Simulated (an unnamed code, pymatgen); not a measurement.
## Indexing a powder pattern

A single-phase powder gives the lines below with Mo Kα1 X-rays, λ = 0.7093 Å. It contains K and F. Its calculated density is 1.22 g/cm³.

The pattern is calculated, not measured: kinematic powder X-ray diffraction, neutral independent atoms without anomalous dispersion, Lorentz-polarisation factor of an unpolarised beam without monochromator (pymatgen; isotropic B of 0.34 Å² (K) and 0.46 Å² (F)). Listed are the 25 strongest lines between 1° and 40°, the first 20.

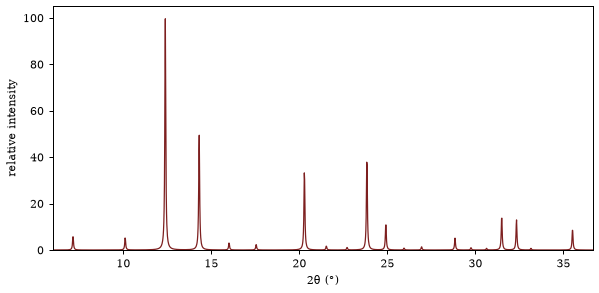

2θ in degrees (relative intensity): 7.139 (6.1), 10.103 (5.3), 12.381 (100), 14.306 (50), 16.005 (3.1), 17.544 (2.4), 20.285 (34), 21.530 (1.7), 22.709 (1.1), 23.834 (40), 24.910 (12), 25.945 (0.8), 26.942 (1.4), 28.841 (5.1), 29.749 (1.0), 30.632 (0.7), 31.493 (15), 32.333 (13), 33.155 (0.7), 35.517 (9.1)

Find the lattice, the cell and the symmetry.

Take 1/d² = (2 sin θ/λ)² for each line. The values are whole multiples N of one number, 0.030818 Å⁻², so the metric is cubic with N = h² + k² + l².

| 2θ (°) | 1/d² (Å⁻²) | N | hkl | a = d√N (Å) |
| --- | --- | --- | --- | --- |
| 7.139 | 0.03082 | 1 | 100 | 5.6963 |
| 10.103 | 0.06164 | 2 | 110 | 5.6961 |
| 12.381 | 0.09245 | 3 | 111 | 5.6964 |
| 14.306 | 0.12327 | 4 | 200 | 5.6963 |
| 16.005 | 0.15409 | 5 | 210 | 5.6963 |
| 17.544 | 0.18491 | 6 | 211 | 5.6964 |
| 20.285 | 0.24655 | 8 | 220 | 5.6963 |
| 21.530 | 0.27737 | 9 | 221, 300 | 5.6962 |
| 22.709 | 0.30818 | 10 | 310 | 5.6964 |
| 23.834 | 0.33901 | 11 | 311 | 5.6962 |
| 24.910 | 0.36982 | 12 | 222 | 5.6963 |
| 25.945 | 0.40065 | 13 | 320 | 5.6962 |
| 26.942 | 0.43146 | 14 | 321 | 5.6963 |
| 28.841 | 0.49309 | 16 | 400 | 5.6964 |
| 29.749 | 0.52392 | 17 | 410, 322 | 5.6963 |
| 30.632 | 0.55472 | 18 | 411, 330 | 5.6964 |
| 31.493 | 0.58555 | 19 | 331 | 5.6963 |
| 32.333 | 0.61635 | 20 | 420 | 5.6964 |
| 33.155 | 0.64720 | 21 | 421 | 5.6963 |
| 35.517 | 0.73963 | 24 | 422 | 5.6964 |

Cell: a = 5.6963 Å; volume 184.8 Å³.

In the true structure no condition holds for general hkl: the lattice is primitive. The space group sets no further condition on zones or rows. Absences alone leave P23, Pm-3, P432, P-43m and Pm-3m; intensities must choose among them.

The cell's mass is ρV/1.6605 = 136 u, which 1 × K3F (136.29 u each) matches.

The pattern was computed from this structure, K₃F, Pm-3m (no. 221):

```
site  atom    x    y  z
  3c     K  1/2  1/2  0
  1a     F    0    0  0
```

The structure is made up (other elements in a known structure type) and was relaxed with DFT (r2SCAN) in that symmetry; it need not be stable.

Measured cost of the runs behind these results (K3F), all on 4 threads of Intel Xeon Platinum 8581C at 2.10GHz (Emerald Rapids), shared host:

| program | run | level | atoms | k-mesh | cutoff | wall time |
| --- | --- | --- | --- | --- | --- | --- |
| pymatgen | X-ray powder pattern | – | – | – | – | 1.6 s |
| unnamed code | cell relaxation | r2SCAN | 4 | 5×5×5 | 500 eV | 20 s |

[Logs are printed without paths, hosts, clocks, repeated set-up lines and the standing remarks that a program may print on its own settings, such as how far it seeks lower states.]

[A formula made up here can match a known compound.]
